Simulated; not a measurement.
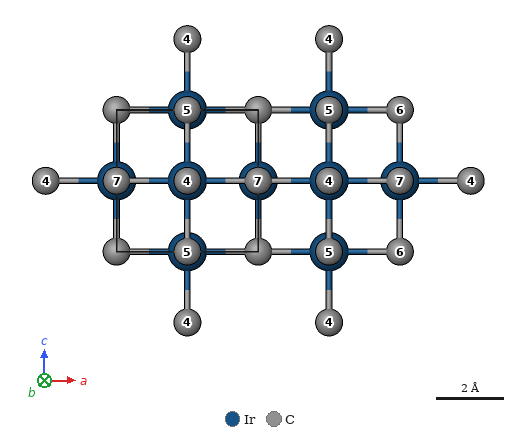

Starting structure of crystalline Ir3C4 (a generated structure, set up in Pm-3m) (coarse preliminary run). A ball-and-stick model of the cell of the calculation, repeated 2 × 1 × 1 with one cell outlined, seen along the b axis.

These are results of DFT PBE, scalar-relativistic, plane waves, PAW, not measurements.

Input
```yaml
crystal:
  lattice:
    - [4.23615562, 0.0, 0.0]
    - [0.0, 4.23615562, 0.0]
    - [0.0, 0.0, 4.23615562]
  atoms:
    - { symbol: Ir, position: [0.5, 0.5, 0.0] }
    - { symbol: Ir, position: [0.0, 0.5, 0.5] }
    - { symbol: Ir, position: [0.5, 0.0, 0.5] }
    - { symbol: C, position: [0.5, 0.5, 0.5] }
    - { symbol: C, position: [0.5, 0.0, 0.0] }
    - { symbol: C, position: [0.0, 0.5, 0.0] }
    - { symbol: C, position: [0.0, 0.0, 0.5] }
basis:
  ecutwfc: 420
kpoints:
  mp_grid: { grid: [4, 4, 4] }
hamiltonian:
  xc: pbe
scf:
  occupations: { method: gaussian, width: 0.1 }
  lower_state_search: "off"
output:
  forces: true
  stress: true
  eigenvalues: true
relax:
  adjacent_minimum: "off"
  f_tol: 0.04
  max_steps: 70
  cell: { stress_tol: 0.4 }
```

Launched with:
```bash
dft run input.yaml --threads 1 --pin off --max-ram 2048MiB --backend cpu --events-out ev --progress --plain --runs-dir out
```

> Where does the relaxation end?

No atom moves by more than 0.005 Å relative to the cell. The volume changes by +2.7 %, with a = b = c 4.236 → 4.274 Å (+0.9 %). Some distances before and after: Ir1–C4 2.118 → 2.137 Å. The space group stays Pm-3m (No. 221). After 2 accepted moves (3 points after the start) the energy has fallen by 7.0 meV per atom. All forces vanish by symmetry, so only the cell relaxes. The pressure goes from 7.90 to −0.01 GPa. The SCF was repeated once at an unchanged geometry on a basis and grid sized afresh for the cell, which shifted the energy by 0.6 meV per atom at most.

Step by step:

| step | E − E(0), meV/atom | pressure, GPa | volume, Å³/atom | note |
| --- | --- | --- | --- | --- |
| 0 | 0.00 | 7.90 | 10.860 |  |
| 1 | -6.16 | -0.98 | 11.190 |  |
| 2 | -6.36 | -0.05 | 11.153 |  |
| 3 | -7.00 | -0.01 | 11.153 | same geometry, new basis |

Final geometry:

```
CELL_PARAMETERS angstrom
4.27394 0.00000 0.00000
0.00000 4.27394 0.00000
0.00000 0.00000 4.27394
ATOMIC_POSITIONS crystal
Ir 0.50000 0.50000 0.00000
Ir 0.00000 0.50000 0.50000
Ir 0.50000 0.00000 0.50000
C 0.50000 0.50000 0.50000
C 0.50000 0.00000 0.00000
C 0.00000 0.50000 0.00000
C 0.00000 0.00000 0.50000
```

After the run, drawn alike:

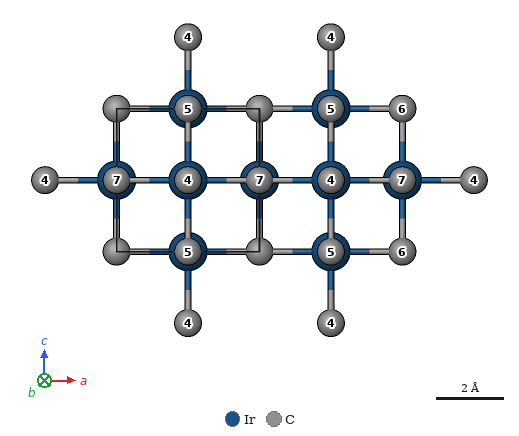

Limits of the set-up: the k-point mesh may be coarse for a cell with partly filled bands.

Run time: the PBE cell relaxation behind this (7 atoms in its input) needed 14 s on one thread of Arm Neoverse N1, with a peak memory of 0.38 GiB. The host was shared, and the program was a development build.
